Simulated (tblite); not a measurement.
## Geometry relaxation of C$_{2}$H$_{12}$ClFS$_{5}$Si$_{5}$ (part 1 of 2)

System: C$_{2}$H$_{12}$ClFS$_{5}$Si$_{5}$, SMILES C[Si]1(C)S[SiH2]S[Si@@H](Cl)S[SiH2]S[Si@H](F)S1.
Method: GFN2-xTB geometry optimisation, gas phase (tblite 0.8.0).

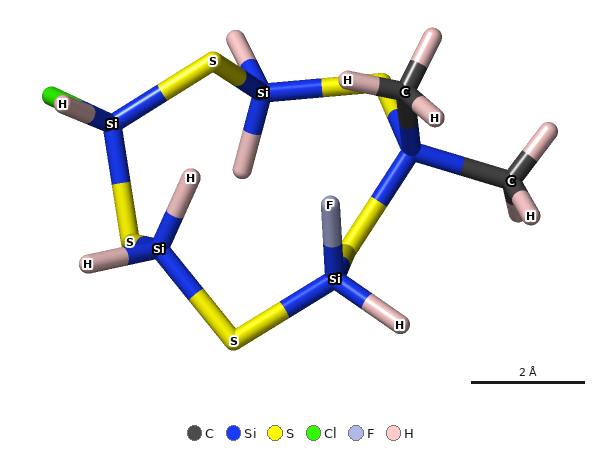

*The starting structure (stick view, seen at a tilt).*

Input:
```
{"job": {"xc": "GFN2-xTB", "basis": "xTB", "kind": "relax"}, "charge": 0, "multiplicity": 1}
C     -1.942700     0.147400    -1.389900
Si    -1.918800     0.399400     0.430500
C     -3.604200     0.056000     1.138900
S     -1.515500     2.485200     0.805500
Si     0.616500     2.588400     0.827700
S      1.400500     1.808400    -0.993100
Si     3.319200     1.226900    -0.286500
Cl     4.347900     2.813200     0.504700
S      3.236500    -0.360200     1.125600
Si     2.717600    -1.885700    -0.259300
S      1.591000    -3.377400     0.755400
Si    -0.318600    -2.529600     0.365900
F     -0.409000    -2.178700    -1.181200
S     -0.553400    -0.800000     1.558600
H     -0.961500     0.171300    -1.841700
H     -2.430000    -0.797700    -1.643000
H     -2.536300     0.941400    -1.871100
H     -4.367300     0.680300     0.646300
H     -3.652600     0.267700     2.216000
H     -3.893900    -0.984100     0.987700
H      1.141200     1.911400     2.019800
H      0.993200     4.022200     0.893900
H      4.121400     0.778400    -1.433700
H      1.999700    -1.373000    -1.447200
H      3.988100    -2.490800    -0.727400
H     -1.390000    -3.497800     0.707100
```

The first line tells a small driver script what to run in tblite; the rest is the geometry in Å.

Run on 1 CPU thread, shared host.

Command:
```bash
OMP_NUM_THREADS=1 python <driver script> task.json out
```

The program's output:
```
step      E/eV     max force
  0   -1222.33359    1.550
  1   -1222.49308    0.797
  2   -1222.54823    0.369
  3   -1222.56600    0.314
  4   -1222.60412    0.437
  5   -1222.62616    0.397
  6   -1222.64430    0.363
  7   -1222.65439    0.282
  8   -1222.66251    0.162
  9   -1222.66768    0.170
 10   -1222.67224    0.158
 11   -1222.67707    0.156
 12   -1222.68317    0.217
 13   -1222.69050    0.243
 14   -1222.69743    0.176
 15   -1222.70281    0.167
 16   -1222.70786    0.151
 17   -1222.71350    0.217
 18   -1222.71848    0.195
 19   -1222.72151    0.097
 20   -1222.72332    0.099
 21   -1222.72513    0.107
 22   -1222.72770    0.128
 23   -1222.73085    0.119
 24   -1222.73362    0.132
 25   -1222.73546    0.106
 26   -1222.73672    0.063
 27   -1222.73784    0.074
 28   -1222.73895    0.080
 29   -1222.74004    0.077
 30   -1222.74115    0.074
 31   -1222.74228    0.086
 32   -1222.74328    0.068
 33   -1222.74406    0.057
 34   -1222.74472    0.061
 35   -1222.74532    0.062
 36   -1222.74590    0.070
 37   -1222.74639    0.054
 38   -1222.74683    0.060
 39   -1222.74728    0.054
 40   -1222.74780    0.075
 41   -1222.74832    0.080
 42   -1222.74877    0.053
 43   -1222.74912    0.038
 44   -1222.74912    0.038
 45   -1222.74929    0.033
 46   -1222.74980    0.046
 47   -1222.74996    0.046
 48   -1222.75031    0.031
 49   -1222.75048    0.027
 50   -1222.75066    0.025
 51   -1222.75083    0.029
 52   -1222.75100    0.032
 53   -1222.75115    0.031
 54   -1222.75133    0.032
 55   -1222.75155    0.043
 56   -1222.75180    0.036
 57   -1222.75203    0.040
 58   -1222.75221    0.034
 59   -1222.75237    0.033
 60   -1222.75255    0.035
 61   -1222.75272    0.039
 62   -1222.75290    0.044
 63   -1222.75309    0.035
 64   -1222.75330    0.035
 65   -1222.75349    0.030
 66   -1222.75365    0.026
 67   -1222.75379    0.030
 68   -1222.75397    0.043
 69   -1222.75418    0.043
 70   -1222.75438    0.024
 71   -1222.75455    0.028
 72   -1222.75473    0.029
 73   -1222.75498    0.042
 74   -1222.75527    0.041
 75   -1222.75552    0.038
 76   -1222.75572    0.033
 77   -1222.75591    0.033
 78   -1222.75614    0.040
 79   -1222.75641    0.040
 80   -1222.75668    0.052
 81   -1222.75695    0.051
 82   -1222.75729    0.040
 83   -1222.75774    0.055
 84   -1222.75827    0.077
 85   -1222.75887    0.076
 86   -1222.75952    0.064
 87   -1222.76026    0.069
 88   -1222.76107    0.072
 89   -1222.76183    0.075
 90   -1222.76249    0.067
 91   -1222.76313    0.048
 92   -1222.76373    0.067
 93   -1222.76369    0.113
 94   -1222.76463    0.074
 95   -1222.76491    0.044
 96   -1222.76519    0.028
 97   -1222.76538    0.035
 98   -1222.76572    0.045
 99   -1222.76612    0.050
100   -1222.76656    0.050
101   -1222.76692    0.039
102   -1222.76723    0.045
103   -1222.76753    0.053
104   -1222.76788    0.048
105   -1222.76831    0.047
106   -1222.76868    0.035
107   -1222.76888    0.031
108   -1222.76911    0.036
109   -1222.76945    0.052
110   -1222.76999    0.062
111   -1222.77072    0.070
112   -1222.77151    0.077
113   -1222.77224    0.072
114   -1222.77293    0.083
115   -1222.77357    0.063
116   -1222.77411    0.051
117   -1222.77455    0.068
118   -1222.77524    0.070
119   -1222.77598    0.057
120   -1222.77660    0.048
121   -1222.77698    0.033
122   -1222.77727    0.035
123   -1222.77757    0.045
124   -1222.77799    0.050
125   -1222.77856    0.073
126   -1222.77923    0.060
127   -1222.77981    0.044
128   -1222.78019    0.047
129   -1222.78060    0.051
130   -1222.78101    0.053
131   -1222.78139    0.046
132   -1222.78180    0.045
133   -1222.78226    0.050
134   -1222.78307    0.070
135   -1222.78391    0.079
136   -1222.78517    0.089
137   -1222.78625    0.075
138   -1222.78703    0.052
139   -1222.78759    0.067
140   -1222.78830    0.070
141   -1222.78914    0.097
142   -1222.78986    0.093
143   -1222.79083    0.062
144   -1222.79165    0.054
145   -1222.79220    0.062
146   -1222.79295    0.056
147   -1222.79354    0.061
148   -1222.79407    0.059
149   -1222.79463    0.057
150   -1222.79533    0.078
151   -1222.79603    0.069
152   -1222.79657    0.045
153   -1222.79700    0.044
154   -1222.79745    0.052
155   -1222.79792    0.054
156   -1222.79833    0.046
157   -1222.79866    0.043
158   -1222.79899    0.036
159   -1222.79939    0.053
160   -1222.79987    0.057
161   -1222.80027    0.044
162   -1222.80054    0.048
163   -1222.80079    0.038
164   -1222.80109    0.040
165   -1222.80132    0.032
166   -1222.80162    0.047
167   -1222.80190    0.050
168   -1222.80220    0.032
169   -1222.80241    0.026
170   -1222.80255    0.023
171   -1222.80266    0.027
172   -1222.80277    0.026
173   -1222.80291    0.027
174   -1222.80305    0.025
175   -1222.80315    0.022
176   -1222.80322    0.023
177   -1222.80328    0.021
178   -1222.80335    0.021
179   -1222.80342    0.022
180   -1222.80350    0.018
181   -1222.80356    0.015
182   -1222.80363    0.014
183   -1222.80368    0.015
184   -1222.80374    0.016
185   -1222.80381    0.020
186   -1222.80387    0.020
187   -1222.80393    0.015
188   -1222.80398    0.014
189   -1222.80401    0.013
190   -1222.80404    0.012
191   -1222.80407    0.014
192   -1222.80410    0.011
193   -1222.80413    0.012
194   -1222.80416    0.010
195   -1222.80419    0.008
196   -1222.80421    0.011
197   -1222.80424    0.011
198   -1222.80427    0.009
199   -1222.80430    0.012
200   -1222.80433    0.013
201   -1222.80436    0.014
202   -1222.80439    0.013
203   -1222.80443    0.012
204   -1222.80446    0.015
205   -1222.80449    0.016
206   -1222.80452    0.013
207   -1222.80455    0.014
208   -1222.80459    0.013
209   -1222.80463    0.018
210   -1222.80468    0.020
211   -1222.80475    0.017
212   -1222.80481    0.018
213   -1222.80486    0.014
214   -1222.80489    0.013
215   -1222.80492    0.013
216   -1222.80496    0.012
217   -1222.80499    0.013
218   -1222.80501    0.012
219   -1222.80504    0.013
220   -1222.80506    0.010
221   -1222.80509    0.012
222   -1222.80513    0.013
223   -1222.80515    0.012
224   -1222.80517    0.009
225   -1222.80520    0.011
226   -1222.80523    0.014
227   -1222.80526    0.015
228   -1222.80529    0.010
229   -1222.80531    0.008
230   -1222.80533    0.006
231   -1222.80534    0.009
232   -1222.80535    0.009
233   -1222.80536    0.009
234   -1222.80538    0.006
235   -1222.80539    0.009
236   -1222.80540    0.010
237   -1222.80542    0.010
238   -1222.80543    0.010
239   -1222.80545    0.009
240   -1222.80547    0.012
241   -1222.80548    0.013
242   -1222.80550    0.013
243   -1222.80552    0.014
244   -1222.80554    0.013
245   -1222.80556    0.010
246   -1222.80557    0.009
247   -1222.80559    0.009
248   -1222.80560    0.009
249   -1222.80561    0.009
250   -1222.80562    0.010
251   -1222.80563    0.009
252   -1222.80564    0.009
253   -1222.80565    0.006
254   -1222.80566    0.009
255   -1222.80567    0.009
256   -1222.80568    0.010
257   -1222.80569    0.014
258   -1222.80571    0.011
259   -1222.80572    0.006
260   -1222.80573    0.006
261   -1222.80574    0.007
262   -1222.80574    0.010
263   -1222.80576    0.009
264   -1222.80576    0.006
265   -1222.80577    0.007
266   -1222.80578    0.006
267   -1222.80578    0.006
268   -1222.80579    0.007
269   -1222.80580    0.007
270   -1222.80581    0.006
271   -1222.80581    0.006
272   -1222.80582    0.006
273   -1222.80582    0.006
274   -1222.80583    0.007
275   -1222.80584    0.007
276   -1222.80584    0.006
277   -1222.80585    0.004
278   -1222.80585    0.006
279   -1222.80586    0.006
280   -1222.80586    0.007
281   -1222.80587    0.007
282   -1222.80588    0.006
283   -1222.80589    0.004
284   -1222.80589    0.005
285   -1222.80589    0.006
286   -1222.80590    0.006
287   -1222.80591    0.007
288   -1222.80591    0.006
289   -1222.80592    0.005
290   -1222.80592    0.005
291   -1222.80592    0.004
292   -1222.80593    0.005
293   -1222.80593    0.004
```

Trajectory as extended XYZ (Å, eV, eV/Å), 9 of the 12 frames kept, from step=0 to step=293:
```
26
Properties=species:S:1:pos:R:3:forces:R:3 step=0 energy=-1222.33359
C    -1.9427    0.1474   -1.3899   -0.5490  -0.0130  -1.4490
Si   -1.9188    0.3994    0.4305   -0.1640   0.5880   0.5770
C    -3.6042    0.0560    1.1389   -1.1350   0.1090   0.4130
S    -1.5155    2.4852    0.8055    0.1950   0.2890   0.1020
Si    0.6165    2.5884    0.8277    0.0420   0.8810   0.9530
S     1.4005    1.8084   -0.9931    0.1000  -0.3120  -0.4220
Si    3.3192    1.2269   -0.2865    1.1580   0.6610  -0.2680
Cl    4.3479    2.8132    0.5047   -0.4160  -0.4960  -0.1290
S     3.2365   -0.3602    1.1256   -0.0140   0.2010   0.3370
Si    2.7176   -1.8857   -0.2593    0.6060  -0.3280  -0.9290
S     1.5910   -3.3774    0.7554    0.0110  -0.2680  -0.0750
Si   -0.3186   -2.5296    0.3659   -0.7780  -0.7120   1.0330
F    -0.4090   -2.1787   -1.1812   -0.0710  -0.0760  -0.4950
S    -0.5534   -0.8000    1.5586    0.5570  -0.1360   0.2860
H    -0.9615    0.1713   -1.8417    0.1430  -0.0300  -0.1450
H    -2.4300   -0.7977   -1.6430    0.1910   0.1430  -0.0570
H    -2.5363    0.9414   -1.8711    0.2560  -0.2610   0.2100
H    -4.3673    0.6803    0.6463    0.3380  -0.2540   0.2690
H    -3.6526    0.2677    2.2160   -0.0070  -0.0890  -0.3790
H    -3.8939   -0.9841    0.9877    0.0290   0.1010   0.0670
H     1.1412    1.9114    2.0198   -0.1310  -0.0200  -0.3310
H     0.9932    4.0222    0.8939   -0.2590  -0.5340  -0.1290
H     4.1214    0.7784   -1.4337   -0.3960   0.1160   0.2110
H     1.9997   -1.3730   -1.4472    0.1960  -0.0930   0.4520
H     3.9881   -2.4908   -0.7274   -0.5180   0.1170   0.2530
H    -1.3900   -3.4978    0.7071    0.6170   0.4160  -0.3540
26
Properties=species:S:1:pos:R:3:forces:R:3 step=26 energy=-1222.73672
C    -1.9672    0.2160   -1.5032   -0.0110   0.0150   0.0390
Si   -2.0368    0.4716    0.3728   -0.0300   0.0050   0.0150
C    -3.7029    0.0737    1.1910    0.0140   0.0030  -0.0280
S    -1.5356    2.5354    0.8585    0.0160  -0.0410  -0.0280
Si    0.6029    2.6316    0.8936   -0.0300   0.0000   0.0460
S     1.4318    1.7762   -0.9166   -0.0150  -0.0050  -0.0310
Si    3.4342    1.2972   -0.3211    0.0450   0.0390   0.0190
Cl    4.3420    2.8085    0.6282   -0.0460  -0.0080  -0.0270
S     3.4452   -0.3715    1.0288    0.0060  -0.0400   0.0020
Si    2.8442   -1.9805   -0.2780   -0.0270  -0.0100  -0.0320
S     1.5993   -3.4193    0.7016    0.0530  -0.0070   0.0150
Si   -0.3561   -2.5881    0.4397    0.0330  -0.0010   0.0180
F    -0.5722   -2.3935   -1.1476   -0.0230  -0.0140   0.0410
S    -0.5100   -0.7234    1.4216    0.0480  -0.0140   0.0190
H    -0.9438    0.2753   -1.8670   -0.0310   0.0140  -0.0240
H    -2.3762   -0.7470   -1.7921    0.0210  -0.0030  -0.0080
H    -2.5441    0.9884   -2.0018    0.0070   0.0270  -0.0250
H    -4.4907    0.6814    0.7588    0.0020   0.0340   0.0190
H    -3.6739    0.2730    2.2594    0.0010   0.0020  -0.0320
H    -3.9753   -0.9685    1.0505    0.0390  -0.0010  -0.0020
H     1.1383    1.8961    2.0211   -0.0290  -0.0050   0.0260
H     0.8875    4.0525    0.8747    0.0010   0.0050  -0.0120
H     4.0780    0.9513   -1.5709   -0.0030   0.0110   0.0180
H     2.1185   -1.3918   -1.3886    0.0200  -0.0160  -0.0360
H     4.0361   -2.7189   -0.6426   -0.0120   0.0030   0.0100
H    -1.2944   -3.6032    0.8383   -0.0490   0.0080  -0.0040
```

Cost: the GFN2-xTB geometry optimisation behind this (26 atoms in its input) needed 9.3 s on one thread of Arm Neoverse V2. The machine was shared with other jobs, which can slow a run.
